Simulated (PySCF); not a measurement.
C₄H₈BrGeN

The calculation's input:

```
{"job": {"kind": "uv", "xc": "wB97X-D", "basis": "def2-SVPD", "nstates": 8, "ntriplets": 3}, "charge": 0, "multiplicity": 1}
C      3.532767    -0.455530    -0.148009
C      2.406422    -0.196588     0.161753
C      1.023978     0.110914     0.463138
C      0.185567     0.104970    -0.816686
Ge    -1.731074     0.484933    -0.442230
N     -2.337537    -0.710052     0.785858
Br    -1.942613     2.480312     0.652044
H      4.529141    -0.675965    -0.390032
H      0.973727     1.095109     0.942196
H      0.635271    -0.629902     1.169715
H      0.575635     0.843771    -1.519671
H      0.259436    -0.868183    -1.304571
H     -2.612262     0.648583    -1.691498
H     -3.227274    -0.534896     1.231177
H     -2.275599    -1.689486     0.553902
```

Launched as:

```sh
OMP_NUM_THREADS=1 python probes_run.py task.json out
```

Geometry: GFN2-xTB.

Theory: PySCF 2.14.0, wB97X-D/def2-SVPD, SCF density, gas phase.

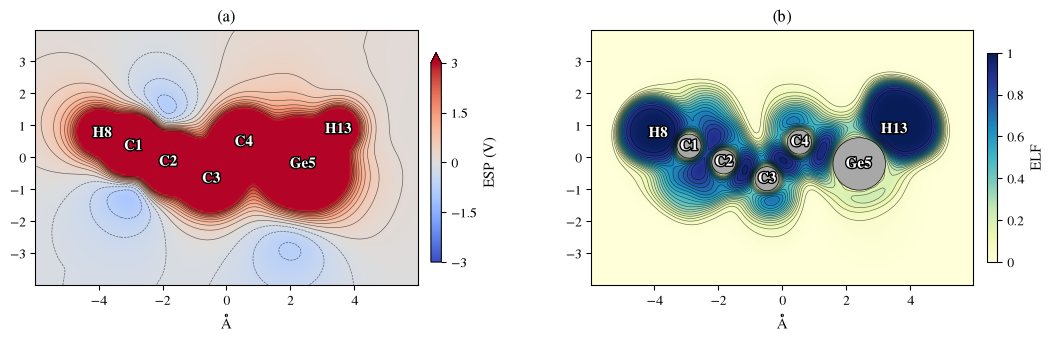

Figure 1. (a) electrostatic potential; (b) electron localisation function on the plane of atoms C3, C4 and Ge5. Grey discs cover the atomic cores in the ELF map.

Question: Read the bonding off the picture.

Answer: The plane passes through C, Ge and H nuclei.
C–C (1.20 Å): the ELF peaks at about 0.80 between the atoms; a multiple bond.
C–Ge (1.99 Å): the ELF peaks at about 0.95 in the valence shell of C, 0.7 Å from its nucleus, and is about 0.75 at the midpoint.
C–H (1.05 Å): the ELF climbs to about 1 towards the hydrogen, as it does in any bond to H: an ordinary covalent bond to hydrogen.
Ge–H (1.54 Å): the ELF climbs to about 1 towards the hydrogen.
In this plane, outside the dense part of the molecule, the potential is most negative (−1.0 V) near C1.

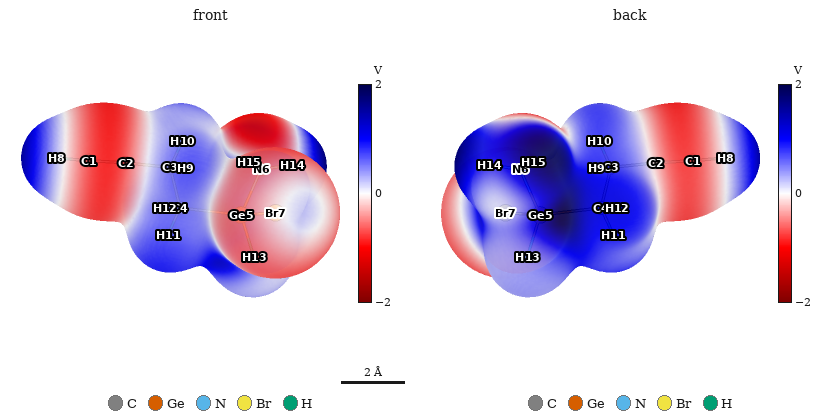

Figure 2. The molecular electrostatic potential painted on the density surface at 0.002 e/bohr³, seen from the front and from behind; red is negative and blue positive.

Question: Describe the electrostatic potential map.

Answer: The most negative region (about −1.2 V) lies over N6, the most positive (about +1.9 V) over Ge5 and H15. N6 is a likely acceptor of a hydrogen bond.

Time and hardware: the TDDFT wB97X-D/def2-SVPD run behind this (15 atoms in its input) took 2.7 min (wall time) on one thread of Arm Neoverse N1, with a peak memory of 1.2 GiB. The host was shared with other jobs.
